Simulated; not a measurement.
# Geometry relaxation of CH3F3Si

CH3F3Si, computed with HF/pcseg-1, RHF.

The geometry comes from this level: PBE0-D4/def2-TZVP. Figures and captions count atoms from 1; the log counts them from 0 in places.

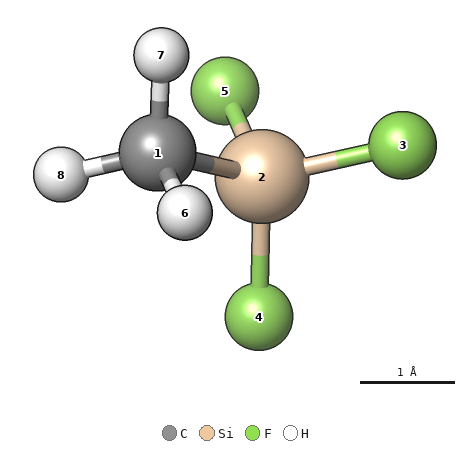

Fig. 1: The input geometry (ball-and-stick view, seen at a tilt; atoms are numbered from 1 in the order of the input). Bond lengths as drawn: C–H 1.09 Å, C–Si 1.83 Å and F–Si 1.58 Å.

Input file:
```yaml
crystal:
  periodic: [false, false, false]
  atoms:
    - {symbol: C, position_ang: [-0.805300, -0.182700, 0.524000]}
    - {symbol: Si, position_ang: [0.702800, 0.141500, -0.456400]}
    - {symbol: F, position_ang: [1.973400, -0.547200, 0.179200]}
    - {symbol: F, position_ang: [0.569400, -0.403000, -1.932400]}
    - {symbol: F, position_ang: [1.014000, 1.686000, -0.557800]}
    - {symbol: H, position_ang: [-1.002200, -1.255200, 0.579500]}
    - {symbol: H, position_ang: [-0.690300, 0.199900, 1.540100]}
    - {symbol: H, position_ang: [-1.669800, 0.303700, 0.067900]}
basis:
  gaussian: {orbitals: pcseg-1.json}
hamiltonian: {xc: hf}
relax: {f_tol: 0.002}
```

Run as:
```bash
dft run molecule.yaml --threads 1 --pin off --max-ram 3480MiB --events-out events.jsonl --progress --plain --runs-dir runs
```

What the program printed:
```
The last accepted step is kept in runs//last_step.txt (removed where the run ends without a failure and the disk answers)
Functional definition: HF
  name "HF"
  exchange = exact_x
  correlation = 0
925 factors; integrals over basis functions are off by at most 3.9e-4 eV
mean field evaluation 1: about -17056.8574 eV, gradient 4.2e1 eV
mean field evaluation 2: about -17057.0646 eV, gradient 4.3e1 eV
mean field evaluation 4: about -17060.2886 eV, gradient 2.9e0 eV
mean field evaluation 8: about -17060.3345 eV, gradient 4.3e-2 eV
mean field -17060.33447274 eV, -626.9557279631 hartree, gradient 5.5e-5 eV, S^2 0.000000; 0 other end points of the search recorded, 0 dependent functions left out
the calculation of the forces begins
reference -17060.33447274 eV, -626.9557279631 hartree; 25, 25 occupied and 64, 64 virtual orbitals, 925 factors
relax step   1: F+E_penalty+E_count = -17060.33447274 eV  Δ(F+E_penalty+E_count) = +0.000e0 eV  max|allowed force component| = 4.217e-1 eV/Å  Δτ_max = 0.0000 Å  (34 SCF iters, accepted)
these checks for a lower state are left out or cut short: starts, cluster_reference, orbital_swaps, neighbouring_geometries, increment
925 factors; integrals over basis functions are off by at most 3.7e-4 eV
mean field evaluation 16: about -17060.3413 eV, gradient 3.8e-3 eV
mean field -17060.34131020 eV, -626.9559792352 hartree, gradient 9.8e-6 eV, S^2 0.000000; 0 other end points of the search recorded, 0 dependent functions left out
the calculation of the forces begins
reference -17060.34131020 eV, -626.9559792352 hartree; 25, 25 occupied and 64, 64 virtual orbitals, 925 factors
relax step   2: F+E_penalty+E_count = -17060.34131020 eV  Δ(F+E_penalty+E_count) = -6.837e-3 eV  max|allowed force component| = 2.341e-1 eV/Å  Δτ_max = 0.0056 Å  (36 SCF iters, accepted)
these checks for a lower state are left out or cut short: starts, cluster_reference, orbital_swaps, neighbouring_geometries, increment
925 factors; integrals over basis functions are off by at most 3.7e-4 eV
mean field -17060.34358063 eV, -626.9560626718 hartree, gradient 9.7e-6 eV, S^2 0.000000; 0 other end points of the search recorded, 0 dependent functions left out
the calculation of the forces begins
reference -17060.34358063 eV, -626.9560626718 hartree; 25, 25 occupied and 64, 64 virtual orbitals, 925 factors
relax step   3: F+E_penalty+E_count = -17060.34358063 eV  Δ(F+E_penalty+E_count) = -2.270e-3 eV  max|allowed force component| = 5.846e-2 eV/Å  Δτ_max = 0.0052 Å  (35 SCF iters, accepted)
these checks for a lower state are left out or cut short: starts, cluster_reference, orbital_swaps, neighbouring_geometries, increment
925 factors; integrals over basis functions are off by at most 3.7e-4 eV
mean field evaluation 32: about -17059.9936 eV, gradient 5.6e-3 eV
mean field -17060.34358770 eV, -626.9560629318 hartree, gradient 9.8e-6 eV, S^2 0.000000; 0 other end points of the search recorded, 0 dependent functions left out
the calculation of the forces begins
reference -17060.34358770 eV, -626.9560629318 hartree; 25, 25 occupied and 64, 64 virtual orbitals, 925 factors
relax step   4: F+E_penalty+E_count = -17060.34358770 eV  Δ(F+E_penalty+E_count) = -7.076e-6 eV  max|allowed force component| = 1.903e-2 eV/Å  Δτ_max = 0.0024 Å  (35 SCF iters, accepted)
these checks for a lower state are left out or cut short: starts, cluster_reference, orbital_swaps, neighbouring_geometries, increment
925 factors; integrals over basis functions are off by at most 3.7e-4 eV
mean field -17060.34365678 eV, -626.9560654704 hartree, gradient 9.8e-6 eV, S^2 0.000000; 0 other end points of the search recorded, 0 dependent functions left out
the calculation of the forces begins
reference -17060.34365678 eV, -626.9560654704 hartree; 25, 25 occupied and 64, 64 virtual orbitals, 925 factors
relax step   5: F+E_penalty+E_count = -17060.34365678 eV  Δ(F+E_penalty+E_count) = -6.908e-5 eV  max|allowed force component| = 2.016e-3 eV/Å  Δτ_max = 0.0021 Å  (35 SCF iters, accepted)
these checks for a lower state are left out or cut short: starts, cluster_reference, orbital_swaps, neighbouring_geometries, increment
925 factors; integrals over basis functions are off by at most 3.7e-4 eV
mean field -17060.34365719 eV, -626.9560654855 hartree, gradient 9.8e-6 eV, S^2 0.000000; 0 other end points of the search recorded, 0 dependent functions left out
the calculation of the forces begins
reference -17060.34365719 eV, -626.9560654855 hartree; 25, 25 occupied and 64, 64 virtual orbitals, 925 factors
relax step   6: F+E_penalty+E_count = -17060.34365719 eV  Δ(F+E_penalty+E_count) = -4.118e-7 eV  max|allowed force component| = 4.126e-4 eV/Å  Δτ_max = 0.0001 Å  (35 SCF iters, accepted)
925 factors; integrals over basis functions are off by at most 3.7e-4 eV
mean field evaluation 64: about -17060.3437 eV, gradient 2.1e-4 eV
```

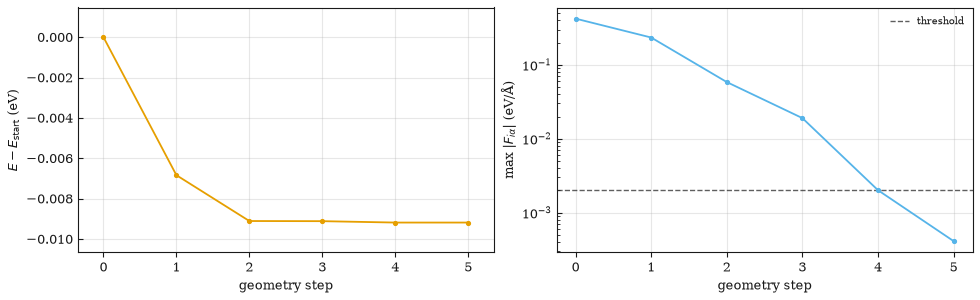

Fig. 2: Progress of the relaxation, step by step (the first geometry is step 0 here and step 1 in the log). The largest moves after the best rigid fit, 0.010 Å, are those of F3, F4 and F5. By element the largest moves are F 0.010 Å, H 0.007 Å, C 0.007 Å, Si 0.003 Å. Among the contacts that change: Si2–F3 1.579 → 1.589 Å, C1–H6 1.092 → 1.086 Å. After 5 geometry steps the energy has fallen by 0.009 eV. Largest force component: 0.42 eV/Å at the start, 0.00041 eV/Å at the end. (Atoms are counted from 1 in the order of the input.)

```
mean field -17060.34365719 eV, -626.9560654855 hartree, gradient 9.8e-6 eV, S^2 0.000000; 1 other end points of the search recorded, 0 dependent functions left out
the calculation of the forces begins
reference -17060.34365719 eV, -626.9560654855 hartree; 25, 25 occupied and 64, 64 virtual orbitals, 925 factors
Total energy: -17060.34365719 eV, -626.9560654855 hartree
Atom 0 at    -0.810810    -0.183898     0.527648 Å, force    -0.000225    -0.000047     0.000144 eV/Å
Atom 1 at     0.700330     0.140954    -0.454839 Å, force     0.000413     0.000088    -0.000266 eV/Å
Atom 2 at     1.983279    -0.550233     0.179527 Å, force    -0.000042    -0.000027    -0.000003 eV/Å
Atom 3 at     0.572387    -0.404284    -1.942274 Å, force    -0.000038     0.000028     0.000019 eV/Å
Atom 4 at     1.019712     1.694330    -0.560362 Å, force    -0.000011    -0.000019     0.000042 eV/Å
Atom 5 at    -1.005828    -1.250762     0.583216 Å, force    -0.000001    -0.000069     0.000051 eV/Å
Atom 6 at    -0.696436     0.197554     1.537961 Å, force    -0.000023     0.000059     0.000054 eV/Å
Atom 7 at    -1.670634     0.299340     0.073223 Å, force    -0.000072    -0.000013    -0.000041 eV/Å
Dipole moment:    -0.494619    -0.106329     0.321583 e Å
```

Trajectory as extended XYZ (Å, eV, eV/Å), 6 frames, from step=1 to step=6:
```
8
Properties=species:S:1:pos:R:3:forces:R:3 step=1 energy=-17060.33447
C    -0.8053   -0.1827    0.5240   -0.2428  -0.0541   0.1606
Si    0.7028    0.1415   -0.4564   -0.3783  -0.0835   0.2435
F     1.9734   -0.5472    0.1792    0.3676  -0.1791   0.1535
F     0.5694   -0.4030   -1.9324   -0.0089  -0.1396  -0.4123
F     1.0140    1.6860   -0.5578    0.1106   0.4217  -0.0446
H    -1.0022   -1.2552    0.5795    0.0280   0.2087  -0.0043
H    -0.6903    0.1999    1.5401   -0.0338  -0.0768  -0.1923
H    -1.6698    0.3037    0.0679    0.1576  -0.0973   0.0960
8
Properties=species:S:1:pos:R:3:forces:R:3 step=2 energy=-17060.34131
C    -0.8077   -0.1832    0.5256   -0.0836  -0.0185   0.0552
Si    0.7026    0.1414   -0.4563   -0.2341  -0.0515   0.1510
F     1.9784   -0.5484    0.1792    0.2027  -0.0973   0.0823
F     0.5713   -0.4037   -1.9372   -0.0028  -0.0756  -0.2262
F     1.0169    1.6900   -0.5594    0.0625   0.2305  -0.0258
H    -1.0050   -1.2510    0.5818    0.0138   0.0444  -0.0061
H    -0.6948    0.1974    1.5379    0.0011  -0.0139  -0.0448
H    -1.6696    0.3005    0.0725    0.0402  -0.0182   0.0143
8
Properties=species:S:1:pos:R:3:forces:R:3 step=3 energy=-17060.34358
C    -0.8100   -0.1837    0.5271   -0.0546  -0.0118   0.0355
Si    0.6994    0.1408   -0.4542    0.0585   0.0126  -0.0380
F     1.9833   -0.5499    0.1793   -0.0087  -0.0001   0.0029
F     0.5728   -0.4042   -1.9421   -0.0061  -0.0003   0.0069
F     1.0198    1.6941   -0.5607   -0.0069  -0.0042   0.0044
H    -1.0061   -1.2505    0.5832    0.0060   0.0016  -0.0038
H    -0.6966    0.1972    1.5379    0.0058   0.0012  -0.0042
H    -1.6706    0.2993    0.0737    0.0062   0.0010  -0.0037
8
Properties=species:S:1:pos:R:3:forces:R:3 step=4 energy=-17060.34359
C    -0.8106   -0.1839    0.5275    0.0190   0.0041  -0.0124
Si    0.7004    0.1410   -0.4549   -0.0128  -0.0028   0.0084
F     1.9823   -0.5511    0.1811   -0.0013   0.0094  -0.0138
F     0.5705   -0.4050   -1.9421    0.0127   0.0080   0.0073
F     1.0181    1.6950   -0.5592    0.0083  -0.0130  -0.0064
H    -1.0043   -1.2509    0.5823   -0.0088  -0.0004   0.0059
H    -0.6949    0.1981    1.5374   -0.0093  -0.0025   0.0045
H    -1.6695    0.2998    0.0720   -0.0079  -0.0027   0.0066
8
Properties=species:S:1:pos:R:3:forces:R:3 step=5 energy=-17060.34366
C    -0.8108   -0.1839    0.5276   -0.0001   0.0000   0.0000
Si    0.7004    0.1410   -0.4549   -0.0020  -0.0004   0.0013
F     1.9834   -0.5502    0.1795   -0.0005   0.0004  -0.0005
F     0.5725   -0.4043   -1.9423    0.0002   0.0004   0.0007
F     1.0198    1.6944   -0.5604    0.0000  -0.0008   0.0000
H    -1.0060   -1.2507    0.5833    0.0009  -0.0002  -0.0005
H    -0.6966    0.1975    1.5380    0.0009   0.0004  -0.0002
H    -1.6707    0.2993    0.0733    0.0006   0.0003  -0.0008
8
Properties=species:S:1:pos:R:3:forces:R:3 step=6 energy=-17060.34366
C    -0.8108   -0.1839    0.5276   -0.0002   0.0000   0.0001
Si    0.7003    0.1410   -0.4548    0.0004   0.0001  -0.0003
F     1.9833   -0.5502    0.1795    0.0000   0.0000   0.0000
F     0.5724   -0.4043   -1.9423    0.0000   0.0000   0.0000
F     1.0197    1.6943   -0.5604    0.0000   0.0000   0.0000
H    -1.0058   -1.2508    0.5832    0.0000  -0.0001   0.0001
H    -0.6964    0.1976    1.5380    0.0000   0.0001   0.0001
H    -1.6706    0.2993    0.0732   -0.0001   0.0000   0.0000
```

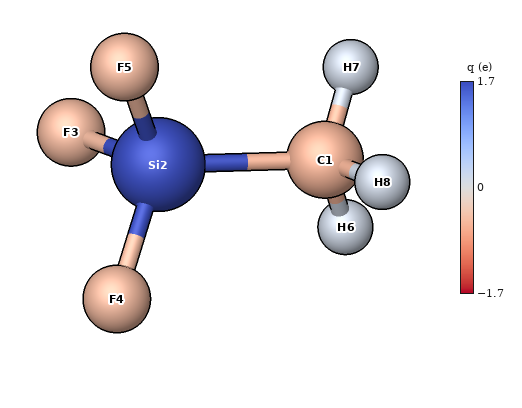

Fig. 3: Mulliken charges, as the colour of each atom (ball-and-stick view, seen at a tilt; atoms are numbered from 1 in the order of the input). By element: C −0.57, Si +1.66, F −0.50 and H +0.14 e.

Summary:

| quantity | value |
| --- | --- |
| outcome | converged |
| total energy | −626.956065 hartree |
| basis functions | 89 |
| largest force | 0.000 eV/Å |
| SCF solution under orbital rotations | stable |
| dipole moment | 2.88 D |
| hardware | 1 thread of Intel Xeon (Sapphire Rapids), 16 GiB of memory available, shared host |
| wall time | 8.1 s |
| peak memory | 0.2 GiB |
